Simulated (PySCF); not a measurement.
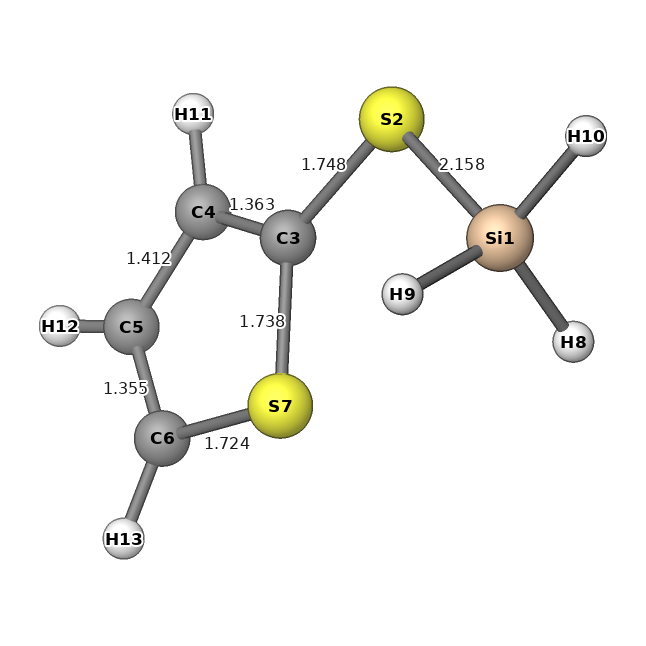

Bond lengths are marked in Å; every bond is drawn as one stick. The computed structure is the end point of a GFN2-xTB optimisation. No frequency run is at hand to confirm it as a minimum.

> Assign a bond order to each marked bond.

Si1–S2 single; S2–C3 single; C3–C4 aromatic; C3–S7 aromatic; C4–C5 aromatic; C5–C6 aromatic; C6–S7 aromatic.

> Write the SMILES.

[SiH3]Sc1cccs1

The TDDFT wB97X-D/def2-SVPD run behind this (13 atoms in its input) took 40 s (wall time) on one thread (processor not recorded).
